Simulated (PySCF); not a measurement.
**C₇H₁₂OSSi: density, localisation and related maps**

The calculation's input:

```
{"job": {"kind": "nmr", "xc": "PBE0", "basis": "pcSseg-1"}, "charge": 0, "multiplicity": 1}
C      1.397041    -0.146581     0.165756
C      0.203757     0.322227    -0.187360
Si    -1.382963    -0.599288     0.127304
O     -2.526491     0.329195     0.830716
C     -3.697749     0.602389     0.117472
C     -4.004212    -0.517372    -0.864831
S     -2.458458    -0.986927    -1.703025
C      2.668343     0.538840    -0.073211
C      3.901767    -0.278603    -0.371875
C      3.776174     0.409487     0.943553
H      1.467872    -1.100225     0.671799
H      0.158808     1.279603    -0.694631
H     -1.270559    -1.825949     0.906563
H     -3.569761     1.548196    -0.421998
H     -4.514489     0.713213     0.837805
H     -4.376788    -1.398575    -0.342847
H     -4.721232    -0.206291    -1.620508
H      2.577124     1.491083    -0.580946
H      3.794721    -1.352206    -0.400254
H      4.599896     0.110087    -1.096949
H      4.384833     1.279151     1.136733
H      3.581954    -0.192069     1.818314
```

Run with:

```sh
OMP_NUM_THREADS=1 python probes_run.py task.json out
```

Geometry: GFN2-xTB.

Method: PBE0/pcSseg-1, SCF density, gas phase, non-relativistic in PySCF.

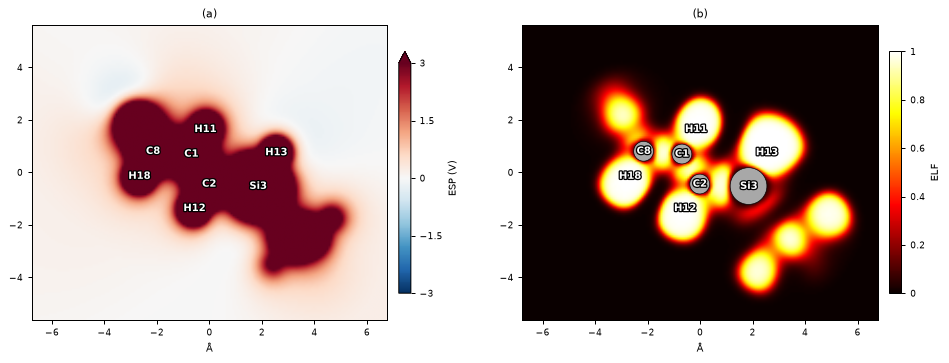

Figure 1. (a) molecular electrostatic potential; (b) electron localisation function on the plane of atoms C2, C1 and H11. Grey discs cover the atomic cores in the ELF map.

> Describe what can be read from this map.

- The plane passes through C, Si and H nuclei.
- C–C (1.33 Å): the ELF peaks at about 0.95 between the atoms (a short, multiple covalent bond).
- C–Si (1.86 Å): the ELF peaks at about 0.95 between the atoms: localised, covalent bonding.
- C–H (1.08 Å): the ELF climbs to about 1 towards the hydrogen, as it does in any bond to H: a covalent bond by its length.
- The potential has no marked negative region in this plane.

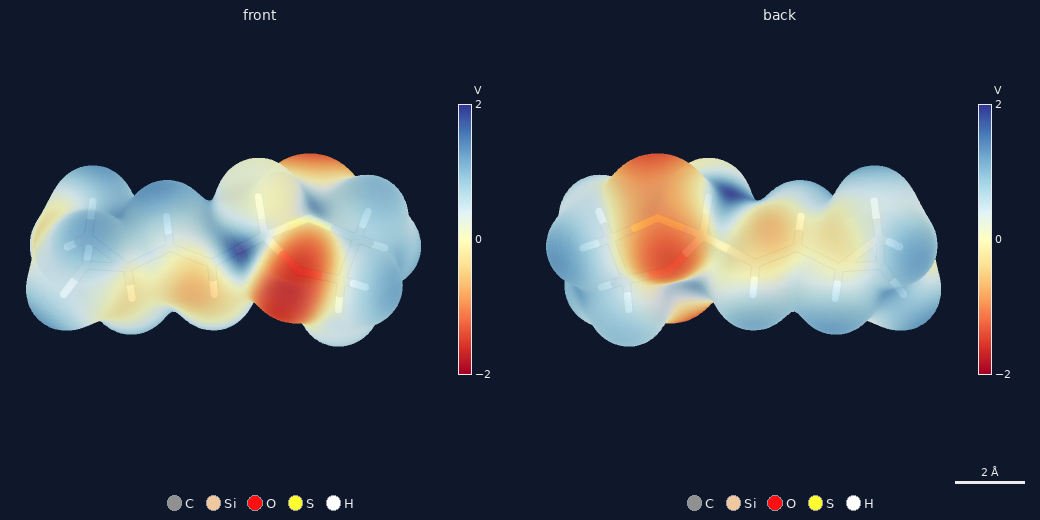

Figure 2. The electrostatic potential painted on the density surface at 0.004 e/bohr³, seen from the front and from behind; red is negative and blue positive.

> Where is the surface potential most negative and most positive?

The most negative region (about −1.6 V) lies over O4, the most positive (about +1.7 V) over Si3. O4 is a likely acceptor of a hydrogen bond.

> What dipole moment does the calculation give?

Its dipole moment is 1.41 D.

Timing: the PBE0/pcSseg-1 NMR shielding run behind this (22 atoms in its input) took 2.1 min (wall time) on one thread of Arm Neoverse N1, with a peak memory of 1.1 GiB. The host was shared with other jobs.
